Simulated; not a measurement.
**AlH6NO: density, localisation and related maps**

The calculation's input:

```
crystal:
  periodic: [false, false, false]
  atoms:
    - { symbol: Al, position_ang: [-0.000658, 0.373202, -0.51371] }
    - { symbol: "N", position_ang: [-0.087091, 0.150305, 2.577884] }
    - { symbol: H, position_ang: [-0.923592, 0.054052, 3.165595] }
    - { symbol: H, position_ang: [0.729435, 0.158088, 3.200865] }
    - { symbol: O, position_ang: [1.593812, -0.056261, -1.020431] }
    - { symbol: H, position_ang: [1.764061, -0.860232, -1.534358] }
    - { symbol: H, position_ang: [-1.28041, -0.426917, -1.038715] }
    - { symbol: H, position_ang: [-0.051403, 1.687344, 0.350452] }
    - { symbol: H, position_ang: [-0.127453, 1.091719, 2.123918] }
basis:
  gaussian: { orbitals: def2-SVP }
hamiltonian:
  xc: pbe
  dispersion: d4
relax:
  f_tol: 0.03
  max_steps: 50
output:
  orbitals: {}
```

Launched as:

```sh
dft run input.yaml --threads 2 --pin off --max-ram 3072MiB --backend cpu --events-out ev --progress --plain --runs-dir out
```

The fields are those of the relaxed geometry.

The calculation used RKS PBE-D4/def2-SVP.

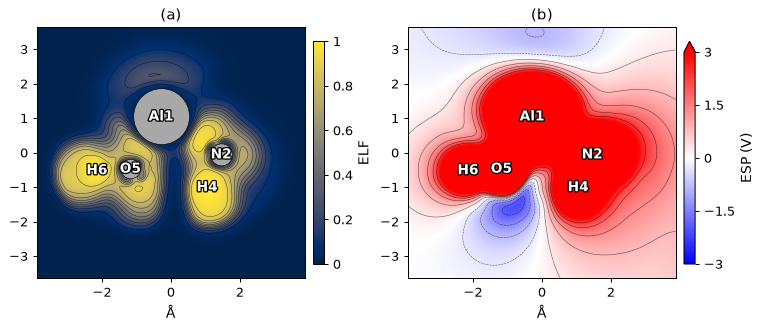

Figure 1. (a) ELF; (b) electrostatic potential on the plane of atoms Al1, N2 and H4. Grey discs cover the atomic cores in the ELF map.

Question: Describe what can be read from this map.

Answer:
- The plane passes through Al, N, H and O nuclei.
- Al–O (1.77 Å): the ELF peaks at about 0.90 in the valence shell of O, 0.6 Å from its nucleus, and is about 0.45 at the midpoint.
- Al–N (2.06 Å): the ELF peaks at about 0.95 in the valence shell of N, 0.7 Å from its nucleus, and is about 0.75 at the midpoint.
- O–H (0.97 Å): the ELF climbs to about 1 towards the hydrogen, as it does in any bond to H; a covalent bond by its length.
- N–H (1.03 Å): the ELF climbs to about 1 towards the hydrogen; an ordinary covalent bond to hydrogen.
- The ELF also peaks beside O5, away from the bonds: lone-pair regions.
- In this plane, outside the dense part of the molecule, the potential is most negative (−2.1 V) near O5.

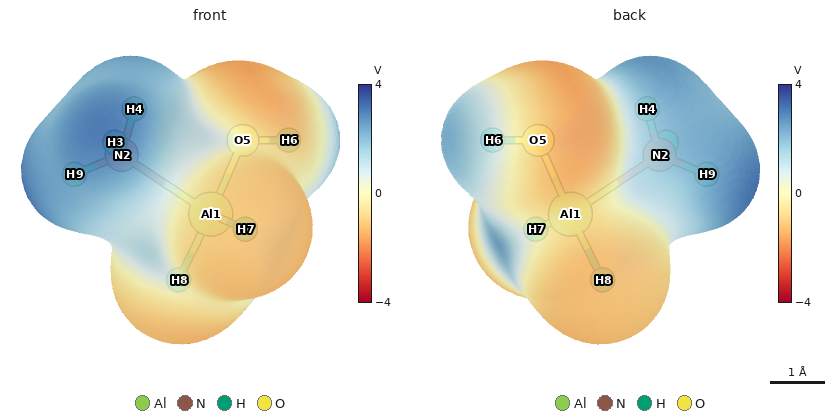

Figure 2. The molecular electrostatic potential painted on the density surface at 0.004 e/bohr³, seen from the front and from behind; red is negative and blue positive.

Question: Where is the surface potential most negative and most positive?

Answer: The most negative region (about −1.7 V) lies over O5, the most positive (about +3.1 V) over H3 and H9. O5 is a likely acceptor of a hydrogen bond.

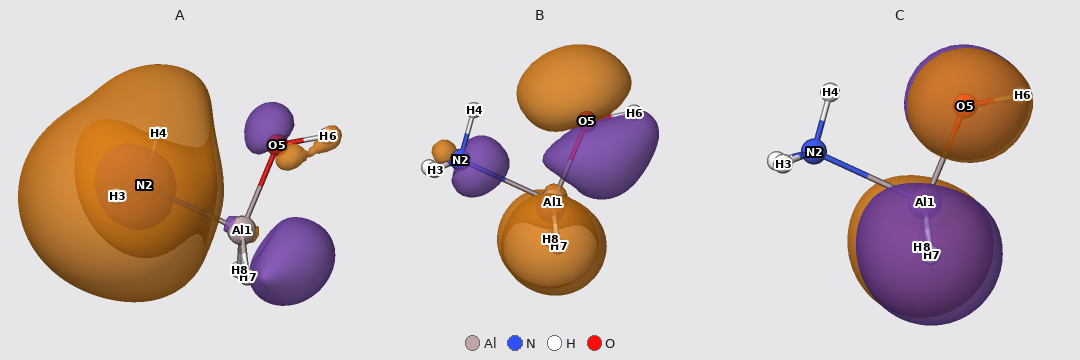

Figure 3. Three frontier orbitals at ±0.08 Å⁻³ᐟ² (orange and purple are the two phases), in no order.

Question: Order the three orbitals by energy and name them.

Answer: B is the HOMO−1 (−6.38 eV). It lies mainly on O5 (about 60 %), Al1 (about 15 %), H7 (about 10 %) and H8 (about 10 %). C is the HOMO (−5.38 eV). By Hirshfeld shares it lies mainly on O5 (about 40 %), H7 (about 20 %), H8 (about 20 %) and Al1 (about 20 %). A is the LUMO (−0.32 eV). Its weight (Hirshfeld) is mainly on N2 (about 20 %), H3 (about 20 %), H9 (about 20 %), Al1 (about 20 %) and H4 (about 10 %).

Question: What is the HOMO–LUMO gap?

Answer: 5.06 eV between the orbital energies.

The PBE-D4/def2-SVP relaxation behind this (9 atoms in its input) took 16 s of wall time on 2 threads of Arm Neoverse V2, with a peak memory of 0.14 GiB. The host was shared, so the time is rough. The program was a development build.
